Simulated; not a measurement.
# SrNbO3: a trial structure relaxed, part 2 of 3

Where does this trial cell of SrNbO3 go when cell and atoms are let free?

DFT PBE, scalar-relativistic, plane waves, PAW. The steps go on from the part before.

## 3. A loose first relaxation

The input, input.yaml:

```yaml
crystal:
  lattice:
    - [3.75144354, 0.0, 0.0]
    - [0.0, 3.7056323, 3.26568866]
    - [0.0, -3.7056323, 3.26568866]
  atoms:
    - { symbol: Sr, position: [0.0, 0.46461503, 0.46461503] }
    - { symbol: Nb, position: [0.5, 0.80960522, 0.80960522] }
    - { symbol: O, position: [0.5, 0.17457276, 0.17457276] }
    - { symbol: O, position: [0.0, 0.92605902, 0.92605902] }
    - { symbol: O, position: [0.0, 0.09517297, 0.09517297] }
basis:
  ecutwfc: 420
kpoints:
  mp_grid: { grid: [4, 4, 4] }
hamiltonian:
  xc: pbe
scf:
  occupations: { method: gaussian, width: 0.1 }
  lower_state_search: "off"
output:
  forces: true
  stress: true
  eigenvalues: true
  populations: true
magnetization:
  spin_polarized: true
relax:
  adjacent_minimum: "off"
  f_tol: 0.04
  max_steps: 70
  cell: { stress_tol: 0.4 }
```

Started as:

```sh
dft run input.yaml --threads 1 --pin off --max-ram 2560MiB --backend cpu --events-out ev --progress --plain --runs-dir out
```

The log of the run:

```text
Warning: RAYON_NUM_THREADS=1 ignored (pool sized by the plan → 1); use --threads N
band count auto-derived: 27 (N_el = 41.0; filled up to band 21; 26 by the electrons, moments and atoms)
Engine: dft, aarch64-unknown-linux-gnu
Pseudopotentials: kind: paw
Pseudopotential: Sr, paw, valence charge 10, recommended cutoff 420 eV (normal), Sr.paw
Pseudopotential: Nb, paw, valence charge 13, recommended cutoff 420 eV (normal), Nb.paw
Pseudopotential: O, paw, valence charge 6, recommended cutoff 420 eV (normal), O.paw
Functional definition: PBE
  parameter kappa = 0.804
  parameter beta = 0.06672455060314922
  exchange = pbe_x(kappa = kappa, mu = beta*pi^2/3)
  correlation = pbe_c(beta = beta)
Crystal: 5 atoms, lattice volume = 90.796 Å³
Basis set: ecut = 420 eV, 1791 PW (Γ), exchange–correlation on 54×72×72 points (8 copies of the dense FFT grid, shifted against one another)
Bands: 27, of which v1, the nominal top of the filled ones, is band 21 counted from 1 (20 counted from 0)
Symmetry: 4 space group operations
Space group: Amm2 (ITA 38), of the structure as read, at distance tolerance 4.5e-5 Å
k-points: 21 of 64 (time reversal used)
Non-local potential: Sr, projectors of the file, l = 0: 3, l = 1: 2, l = 2: 2
Non-local potential: Nb, projectors of the file, l = 0: 3, l = 1: 2, l = 2: 2, l = 3: 1
Non-local potential: O, projectors of the file, l = 0: 2, l = 1: 2, l = 2: 1
PAW form: soft (Blöchl's): semilocal exchange-correlation on the pseudo side does not see the compensation charge
PAW one-centre angular grid: Sr, 110 points (default); XC on 64 Gauss nodes
PAW one-centre angular grid: Nb, 590 points (default); XC on 64 Gauss nodes
PAW one-centre angular grid: O, 110 points (default); XC on 64 Gauss nodes
Initial density: superposition of atomic densities (chi_scale 0.1, normalization cell, long waves kept (reshape's long-wave potential 0.07 eV rms))
Initial wavefunctions: pseudopotential atomic-orbital guess
Functional: x = pbe(κ = 0.804, μ = 0.2195149727645171), c = pbe(β = 0.06672455060314922)
SCF iter   1: F=—  HF=-9806.493755 eV  |F-HF|=—  |Δ(HF+E_count)|=         —  Δρ=1.29e-1 (↑1.29e-1 ↓1.29e-1)  dr2=1.46e2  dr2_m=0.00e0  M=0.000 μB ∫|m|=0.000 μB  β_m=0.30  ethr=3.10e-3  ⟨swp⟩=7.9  Hψ=3451  notcnv=0
preconditioner: auto → Kerker (q_TF=auto, 2.390 Å⁻¹)  [metal: Δε(μ)=0.009 eV  Ē_g=6.787 eV  σ=0.100 eV  W_gap=0.05  n_scr=22 (ndim 8)  ℏωp=18.7 eV  f_vac=0.000  D(μ)=6.17/eV (n_scr^D=66)]
spin=Collinear: Kerker preconditioning applied to the charge; magnetization (m = ρ↑ − ρ↓) channel mixes plain (no charge-response kernel on spin).
SCF iter   2: F=—  HF=-9792.081836 eV  |F-HF|=—  |Δ(HF+E_count)|=    1.44e1  Δρ=5.25e-2 (↑5.25e-2 ↓5.25e-2)  dr2=2.47e1  dr2_m=0.00e0  M=0.000 μB ∫|m|=0.000 μB  β_m=0.31  ethr=3.10e-3  ⟨swp⟩=4.0  Hψ=1605  notcnv=0  defer=26
SCF iter   3: F=—  HF=-9789.322893 eV  |F-HF|=—  |Δ(HF+E_count)|=    2.76e0  Δρ=3.26e-2 (↑3.26e-2 ↓3.26e-2)  dr2=8.54e0  dr2_m=0.00e0  M=0.000 μB ∫|m|=0.000 μB  β_m=0.42  ethr=3.10e-3  ⟨swp⟩=3.1  Hψ=1146  notcnv=0  defer=23
SCF iter   4: F=—  HF=-9787.912594 eV  |F-HF|=—  |Δ(HF+E_count)|=    1.41e0  Δρ=1.72e-2 (↑1.72e-2 ↓1.72e-2)  dr2=2.49e0  dr2_m=0.00e0  M=0.000 μB ∫|m|=0.000 μB  β_m=0.41  ethr=3.10e-3  ⟨swp⟩=3.1  Hψ=1229  notcnv=0  defer=21
SCF iter   5: F=—  HF=-9783.388524 eV  |F-HF|=—  |Δ(HF+E_count)|=    4.52e0  Δρ=7.51e-2 (↑7.51e-2 ↓6.85e-2)  dr2=2.80e0  dr2_m=3.94e0  M=6.354 μB ∫|m|=6.354 μB  ethr=3.10e-3  ⟨swp⟩=2.5  Hψ=851  notcnv=0  defer=21
Mixer restart at iter 5: flushing history
SCF iter   6: F=—  HF=-9787.471500 eV  |F-HF|=—  |Δ(HF+E_count)|=         —  Δρ=3.45e-2 (↑2.95e-2 ↓3.45e-2)  dr2=8.90e-1  dr2_m=7.17e-1  M=4.291 μB ∫|m|=4.357 μB  β_m=0.41  ethr=3.10e-3  ⟨swp⟩=5.9  Hψ=3211  notcnv=0  defer=20
SCF iter   7: F=—  HF=-9787.591699 eV  |F-HF|=—  |Δ(HF+E_count)|=   1.20e-1  Δρ=2.59e-2 (↑1.93e-2 ↓2.59e-2)  dr2=2.78e-1  dr2_m=3.82e-1  M=4.018 μB ∫|m|=4.159 μB  β_m=0.71  ethr=2.17e-3  ⟨swp⟩=2.2  Hψ=1562  notcnv=0  defer=47
SCF iter   8: F=—  HF=-9787.845938 eV  |F-HF|=—  |Δ(HF+E_count)|=   2.54e-1  Δρ=1.63e-2 (↑1.63e-2 ↓9.91e-3)  dr2=7.02e-1  dr2_m=3.46e-2  M=3.815 μB ∫|m|=4.051 μB  β_m=0.64  ethr=6.78e-4  ⟨swp⟩=2.2  Hψ=1998  notcnv=0  defer=47
SCF iter   9: F=—  HF=-9787.791263 eV  |F-HF|=—  |Δ(HF+E_count)|=   5.47e-2  Δρ=5.63e-3 (↑2.46e-3 ↓5.63e-3)  dr2=5.87e-2  dr2_m=4.94e-3  M=3.684 μB ∫|m|=3.947 μB  β_m=0.61  ethr=6.78e-4  ⟨swp⟩=2.1  Hψ=1893  notcnv=0  defer=46
SCF iter  10: F=—  HF=-9787.789740 eV  |F-HF|=—  |Δ(HF+E_count)|=   1.52e-3  Δρ=1.93e-3 (↑1.86e-3 ↓1.93e-3)  dr2=7.26e-3  dr2_m=1.80e-3  M=3.666 μB ∫|m|=3.931 μB  β_m=0.81  ethr=1.43e-4  ⟨swp⟩=2.0  Hψ=1533  notcnv=0  defer=46
SCF iter  11: F=—  HF=-9787.793822 eV  |F-HF|=—  |Δ(HF+E_count)|=   4.08e-3  Δρ=1.64e-3 (↑1.54e-3 ↓1.64e-3)  dr2=9.16e-3  dr2_m=2.81e-4  M=3.660 μB ∫|m|=3.926 μB  β_m=0.70  ethr=1.77e-5  ⟨swp⟩=2.0  Hψ=1735  notcnv=0  defer=46
SCF iter  12: F=—  HF=-9787.793265 eV  |F-HF|=—  |Δ(HF+E_count)|=   5.57e-4  Δρ=3.83e-4 (↑3.83e-4 ↓2.89e-4)  dr2=3.51e-4  dr2_m=4.86e-5  M=3.636 μB ∫|m|=3.897 μB  β_m=0.80  ethr=1.77e-5  ⟨swp⟩=2.0  Hψ=1373  notcnv=0  defer=46
SCF iter  13: F=—  HF=-9787.793405 eV  |F-HF|=—  |Δ(HF+E_count)|=   1.40e-4  Δρ=1.69e-4 (↑1.49e-4 ↓1.69e-4)  dr2=9.49e-5  dr2_m=6.05e-6  M=3.631 μB ∫|m|=3.892 μB  β_m=0.88  ethr=8.57e-7  ⟨swp⟩=2.2  Hψ=1656  notcnv=0  defer=46
SCF iter  14: F=—  HF=-9787.793431 eV  |F-HF|=—  |Δ(HF+E_count)|=   2.62e-5  Δρ=7.29e-5 (↑6.23e-5 ↓7.29e-5)  dr2=9.53e-6  dr2_m=9.56e-7  M=3.630 μB ∫|m|=3.890 μB  β_m=0.86  ethr=2.32e-7  ⟨swp⟩=2.1  Hψ=1765  notcnv=0  defer=46
SCF iter  15: F=—  HF=-9787.793433 eV  |F-HF|=—  |Δ(HF+E_count)|=   2.08e-6  Δρ=2.97e-5 (↑2.97e-5 ↓2.34e-5)  dr2=1.73e-6  dr2_m=3.18e-7  M=3.631 μB ∫|m|=3.890 μB  β_m=0.93  ethr=2.32e-8  ⟨swp⟩=2.1  Hψ=1840  notcnv=0  defer=46
SCF iter  16: F=—  HF=-9787.793434 eV  |F-HF|=—  |Δ(HF+E_count)|=   9.92e-7  Δρ=9.49e-6 (↑7.93e-6 ↓9.49e-6)  dr2=3.05e-7  dr2_m=1.95e-8  M=3.632 μB ∫|m|=3.891 μB  β_m=0.97  ethr=4.22e-9  ⟨swp⟩=2.1  Hψ=1643  notcnv=0  defer=46
SCF iter  17: F=-9787.793434 eV  HF=-9787.793434 eV  |F-HF|=5.12e-9  |Δ(HF+E_count)|=   6.64e-8  Δρ=2.56e-6 (↑2.56e-6 ↓1.99e-6)  dr2=9.03e-9  dr2_m=2.69e-9  M=3.632 μB ∫|m|=3.891 μB  ethr=2.44e-10  ⟨swp⟩=9.5  Hψ=5391  notcnv=0
SCF 1 converged in 17 iterations: F = -9787.793434 eV  dr2 = 9.03e-9
relax step   1: F+E_penalty+E_count = -9787.79343415 eV  Δ(F+E_penalty+E_count) = +0.000e0 eV  max|allowed force component| = 1.918e1 eV/Å  Δτ_max = 0.0000 Å  P = +23.727 GPa  Ω = 90.796 Å³  (17 SCF iters, dr2 threshold 1.00e-7 eV, accepted)
[... from here on, the SCF cycles and remarks between the steps are left out, and one step in 2 is shown ...]
relax step   2: F+E_penalty+E_count = -9790.85400156 eV  Δ(F+E_penalty+E_count) = -3.061e0 eV  max|allowed force component| = 6.536e0 eV/Å  Δτ_max = 0.1949 Å  P = +10.122 GPa  Ω = 97.279 Å³  energy of the carried Pulay correction = -1.617e-2 eV  (13 SCF iters, dr2 threshold 5.00e-7 eV, accepted)
relax step   4: F+E_penalty+E_count = -9793.14052832 eV  Δ(F+E_penalty+E_count) = -1.200e0 eV  max|allowed force component| = 1.926e0 eV/Å  Δτ_max = 0.1565 Å  P = +4.221 GPa  Ω = 106.718 Å³  energy of the carried Pulay correction = -3.782e-2 eV  (18 SCF iters, dr2 threshold 5.00e-7 eV, accepted)
relax step   6: F+E_penalty+E_count = -9793.44317919 eV  Δ(F+E_penalty+E_count) = -3.027e-1 eV  max|allowed force component| = 1.453e0 eV/Å  Δτ_max = 0.0612 Å  P = +1.381 GPa  Ω = 107.415 Å³  energy of the carried Pulay correction = -3.934e-2 eV  (18 SCF iters, accepted)
relax step   8: F+E_penalty+E_count = -9793.81448895 eV  Δ(F+E_penalty+E_count) = -1.643e-1 eV  max|allowed force component| = 8.444e-1 eV/Å  Δτ_max = 0.0220 Å  P = +0.421 GPa  Ω = 103.957 Å³  energy of the carried Pulay correction = -3.170e-2 eV  (12 SCF iters, dr2 threshold 5.00e-7 eV, accepted)
relax step  10: F+E_penalty+E_count = -9794.23652353 eV  Δ(F+E_penalty+E_count) = -2.085e-1 eV  max|allowed force component| = 2.511e-1 eV/Å  Δτ_max = 0.0150 Å  P = -0.630 GPa  Ω = 94.496 Å³  energy of the carried Pulay correction = -9.367e-3 eV  (12 SCF iters, dr2 threshold 5.00e-7 eV, accepted)
relax step  12: F+E_penalty+E_count = -9794.56956028 eV  Δ(F+E_penalty+E_count) = -1.476e-1 eV  max|allowed force component| = 3.308e-1 eV/Å  Δτ_max = 0.0452 Å  P = +0.411 GPa  Ω = 83.864 Å³  energy of the carried Pulay correction = +1.862e-2 eV  (11 SCF iters, dr2 threshold 5.00e-7 eV, accepted)
relax step  14: F+E_penalty+E_count = -9794.83433716 eV  Δ(F+E_penalty+E_count) = -1.974e-1 eV  max|allowed force component| = 1.454e0 eV/Å  Δτ_max = 0.1531 Å  P = -1.925 GPa  Ω = 75.427 Å³  energy of the carried Pulay correction = +4.337e-2 eV  (12 SCF iters, dr2 threshold 5.00e-7 eV, accepted)
relax step  16: F+E_penalty+E_count = -9796.27989805 eV  Δ(F+E_penalty+E_count) = -8.725e-1 eV  max|allowed force component| = 1.246e0 eV/Å  Δτ_max = 0.1971 Å  P = -2.945 GPa  Ω = 74.586 Å³  energy of the carried Pulay correction = +4.598e-2 eV  (12 SCF iters, dr2 threshold 5.00e-7 eV, accepted)
relax step  18: F+E_penalty+E_count = -9797.50460213 eV  Δ(F+E_penalty+E_count) = -4.136e-1 eV  max|allowed force component| = 7.222e-1 eV/Å  Δτ_max = 0.1148 Å  P = -1.133 GPa  Ω = 76.268 Å³  energy of the carried Pulay correction = +4.080e-2 eV  (11 SCF iters, dr2 threshold 5.00e-7 eV, accepted)
relax step  20: F+E_penalty+E_count = -9797.82087411 eV  Δ(F+E_penalty+E_count) = -7.036e-2 eV  max|allowed force component| = 1.093e0 eV/Å  Δτ_max = 0.0776 Å  P = +3.477 GPa  Ω = 81.242 Å³  energy of the carried Pulay correction = +2.605e-2 eV  (13 SCF iters, dr2 threshold 5.00e-7 eV, accepted)
relax step  22: F+E_penalty+E_count = -9798.72893703 eV  Δ(F+E_penalty+E_count) = -7.894e-1 eV  max|allowed force component| = 3.497e0 eV/Å  Δτ_max = 0.1166 Å  P = +3.718 GPa  Ω = 84.180 Å³  energy of the carried Pulay correction = +1.773e-2 eV  (26 SCF iters, dr2 threshold 5.00e-7 eV, accepted)
relax step  24: F+E_penalty+E_count = -9799.42379086 eV  Δ(F+E_penalty+E_count) = -1.477e-1 eV  max|allowed force component| = 1.224e0 eV/Å  Δτ_max = 0.1479 Å  P = +2.808 GPa  Ω = 83.582 Å³  energy of the carried Pulay correction = +1.940e-2 eV  (14 SCF iters, dr2 threshold 5.00e-7 eV, accepted)
relax step  26: F+E_penalty+E_count = -9799.51219550 eV  Δ(F+E_penalty+E_count) = -8.840e-2 eV  max|allowed force component| = 6.692e-1 eV/Å  Δτ_max = 0.0580 Å  P = +2.070 GPa  Ω = 85.021 Å³  energy of the carried Pulay correction = +1.541e-2 eV  (16 SCF iters, accepted)
relax step  28: F+E_penalty+E_count = -9799.53899605 eV  Δ(F+E_penalty+E_count) = -8.479e-3 eV  max|allowed force component| = 1.772e-1 eV/Å  Δτ_max = 0.0179 Å  P = -0.403 GPa  Ω = 89.558 Å³  energy of the carried Pulay correction = +3.218e-3 eV  (11 SCF iters, dr2 threshold 5.00e-7 eV, accepted)
relax step  30: F+E_penalty+E_count = -9799.57346681 eV  Δ(F+E_penalty+E_count) = -3.263e-2 eV  max|allowed force component| = 3.119e-2 eV/Å  Δτ_max = 0.0000 Å  P = +0.417 GPa  Ω = 89.885 Å³  stress off target by 1.45e0 GPa  SCF on the basis re-selected at this cell (its energy is not comparable with the rows above)  (9 SCF iters)
relax step  32: F+E_penalty+E_count = -9799.57793842 eV  Δ(F+E_penalty+E_count) = -9.017e-4 eV  max|allowed force component| = 1.728e-1 eV/Å  Δτ_max = 0.0092 Å  P = -0.246 GPa  Ω = 88.876 Å³  energy of the carried Pulay correction = +2.295e-3 eV  (10 SCF iters, dr2 threshold 4.87e-7 eV, rejected (line search))
relax step  34: F+E_penalty+E_count = -9799.57720411 eV  Δ(F+E_penalty+E_count) = +9.264e-4 eV  max|allowed force component| = 2.286e-2 eV/Å  Δτ_max = 0.0000 Å  P = +0.005 GPa  Ω = 89.300 Å³  stress off target by 8.20e-2 GPa  SCF on the basis re-selected at this cell (its energy is not comparable with the rows above)  (5 SCF iters)
[... 1 line left out ...]
SCF converged after 5 iterations
Magnetization: -1.0226 μB (19.9887 up, 21.0113 down)
Absolute magnetization: 1.0642 μB (∫|ρ↑−ρ↓|, with the PAW one-centre terms)
Spin contamination: 0.0058 ħ² per cell (⟨S²⟩ above its minimum at these occupations)
Per-site moments (μB) at R_I (Å): [(-0.012061706796502371, 0.9497202235856461), (-0.2533744050242724, 0.7971524722773234), (-0.01708757132646028, 0.7971524722773234), (-0.03874366351387972, 0.928126935510048), (-0.029006543097534872, 0.8164957858451923)]
Free energy (F): -9799.577204 eV
Harris-Foulkes:  -9799.577204 eV  (|F-HF|=6.18e-10)
Internal energy: -9799.570115 eV  (E = F + TS)
E sigma→0 (E₀):  -9799.573659 eV
Entropy (-TS):   -0.007089 eV (-1.418 meV/atom)
Fermi energy:    7.549537 eV
--- Per-component energies (eV) ---
  E_band       = -317.273160
  E_kinetic    = 1161.050345
  E_local      = -3215.875886  (includes V_loc(G=0)·N_el)
  E_nonlocal   = 464.115550
  E_hartree    = 1090.917954
  E_xc         = -569.044078
  E_vxc        = -655.656651  (∫ρ·V_xc dr)
  E_paw        = -6240.283977  (= ΣΔE_a)
  E_vpaw       = -252.749330  (= ΣTr[D̂ρ^β])
  E_aug_tail   = 0.007200  (compensation charges beyond the density's cutoff)
  E_ewald      = -2490.457223
  E_smearing   = -0.007089  (= −TS)
  E_closure    = -0.000000  (closes the sum)
  Σ components = -9799.577204   (vs F -9799.577204, Δ=0.00e0)
--- Forces (eV/Å), atoms counted from 1 ---
  atom   1  Sr    -0.00000000     0.00000000    -0.00600303
  atom   2  Nb    -0.00000000     0.00000000     0.00734739
  atom   3  O      0.00000000     0.00000000     0.00149761
  atom   4  O      0.00000000     0.00000000     0.02002423
  atom   5  O      0.00000000    -0.00000000    -0.02286168
  max |Σ_I F_I| component: 4.52e-6 eV/Å
--- Stress (GPa, compression-positive) ---
        0.082015       0.000000      -0.000000
        0.000000      -0.053488       0.000000
       -0.000000       0.000000      -0.012682
  P = ⅓ Tr σ = 0.0053 GPa (0.053 kbar)
--- Band table (eV; the first three rows and the last of 42) ---
[... 4 lines left out ...]
--- Relaxed structure (32 steps of the walk, 29 accepted, 2 SCFs on fresh bases) ---
  F+E_penalty+E_count = -9799.57720411 eV   max|allowed force component| = 2.286e-2 eV/Å   (the final SCF, on the basis selected at the relaxed cell)
  cell:  # Å, volume = 89.3004 Å³
    - [3.709549504657407, 0.0, 0.0]
    - [0.0, 3.3269166823004004, 3.617932629211148]
    - [0.0, -3.3269166823004004, 3.617932629211148]
  atoms:
    - { symbol: Sr, position: [0.0, 0.4290378547395666, 0.4290378547395666] }
    - { symbol: Nb, position: [0.49999999999999994, 0.9734541890559335, 0.9734541890559335] }
    - { symbol: O, position: [0.49999999999999994, 0.2405253371311506, 0.2405253371311506] }
    - { symbol: O, position: [0.0, 0.7580279533820395, 0.7580279533820395] }
    - { symbol: O, position: [0.0, 0.06897966569130934, 0.06897966569130934] }
--- Löwdin populations: 5 sites ---
  site symbol       q [e]    m [muB]
     0     Sr      8.2877    -0.0243
     1     Nb     11.8994    -0.8816
     2      O      6.8387    -0.0220
     3      O      6.9651    -0.0366
     4      O      6.6030    -0.0407
  spilling = 0.009905 (of n_electrons = 41.000000)
```

It took 10 min on 1 thread of Arm Neoverse V1, shared host; peak memory 0.44 GiB.

Relaxation path:

```
step  E - E(step 1) (eV/cell)  largest force component (eV/Å)  pressure (GPa)  volume (Å³)
   1                   0.0000                         19.1760           23.73        90.80
   2                  -3.0606                          6.5364           10.12        97.28
   3                  -4.1467                          3.0834            4.44       103.80
   4                  -5.3471                          1.9260            4.22       106.72
   5                  -3.8722                         19.8403           15.88       109.59
   6                  -5.6497                          1.4529            1.38       107.42
   7                  -5.8567                          0.6178            0.67       106.55
   8                  -6.0211                          0.8444            0.42       103.96
   9                  -6.2346                          0.6768           -0.31        99.61
  10                  -6.4431                          0.2511           -0.63        94.50
  11                  -6.6285                          0.2577           -0.46        89.23
  12                  -6.7761                          0.3308            0.41        83.86
  13                  -6.8435                          0.3702            0.65        77.89
  14                  -7.0409                          1.4540           -1.93        75.43
  15                  -7.6140                          2.5684            2.03        72.94
  16                  -8.4865                          1.2463           -2.95        74.59
  17                  -9.2975                          1.0444           -3.62        75.33
  18                  -9.7112                          0.7222           -1.13        76.27
  19                  -9.9571                          0.8155            1.39        78.66
  20                 -10.0274                          1.0928            3.48        81.24
  21                 -10.1461                          2.9020            1.76        82.56
  22                 -10.9355                          3.4966            3.72        84.18
  23                 -11.4827                          0.8358           -3.31        85.43
  24                 -11.6304                          1.2235            2.81        83.58
  25                 -11.5325                          1.2065           -4.51        85.42
  26                 -11.7188                          0.6692            2.07        85.02
  27                 -11.7371                          0.3004           -0.25        87.78
  28                 -11.7456                          0.1772           -0.40        89.56
  29                 -11.7474                          0.0291            0.00        89.89
  30                 -11.7800                          0.0312            0.42        89.89
  31                 -11.7836                          0.0883            0.01        89.64
  32                 -11.7845                          0.1728           -0.25        88.88
  33                 -11.7847                          0.0232            0.03        89.30
  34                 -11.7838                          0.0229            0.01        89.30
```

Step 1 is the start. Steps 30, 34 each repeat the geometry before them on a plane-wave basis chosen anew, so the energy can jump there without any move. Steps 5, 25, 32 were tried and not accepted.

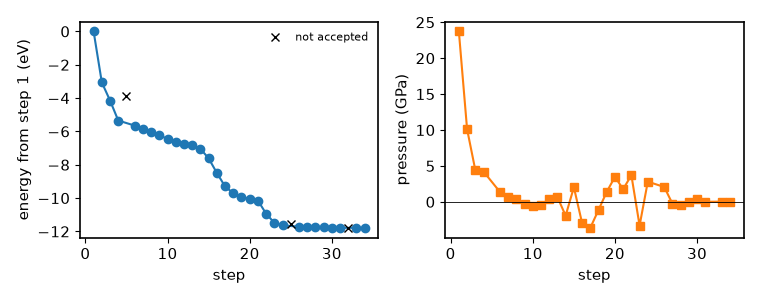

Energy and pressure along the relaxation.

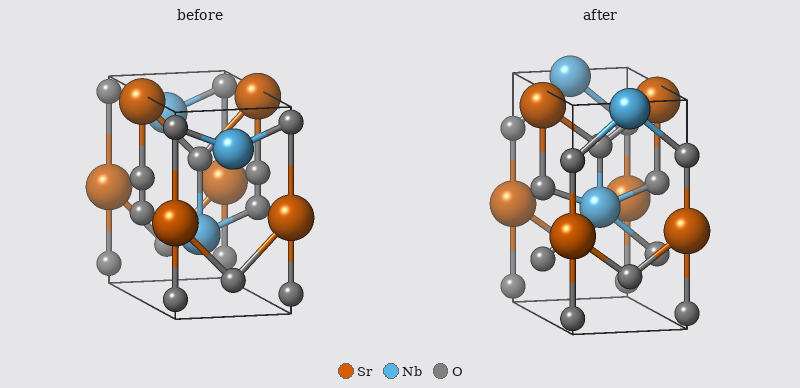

Before and after, at one scale.

Lengths and angles in the start's conventional setting:

|  | before | after | change |
| --- | --- | --- | --- |
| a (Å) | 3.751 | 3.710 | -1.1 % |
| b (Å) | 7.411 | 6.654 | -10.2 % |
| c (Å) | 6.531 | 7.236 | +10.8 % |
| volume (Å³/atom) | 18.16 | 17.86 | -1.6 % |
| shortest distance (Å) | 1.105 | 1.932 | +75.0 % |
| space group (0.01 Å) | Amm2 | Amm2 | same |

Forces and stress were held to the start's 4 operations: a distortion of lower symmetry was not tested.

Site by site:

```csv
atom,moment in the atom's sphere (μB),Löwdin electrons
Sr1,-0.01,8.29
Nb2,-0.25,11.90
O3,-0.02,6.84
O4,-0.04,6.97
O5,-0.03,6.60
```

The Löwdin counts miss 0.41 of the 41 electrons, which the atomic orbitals do not span, so they are no charges.

(Part 2 of 3 ends here.)
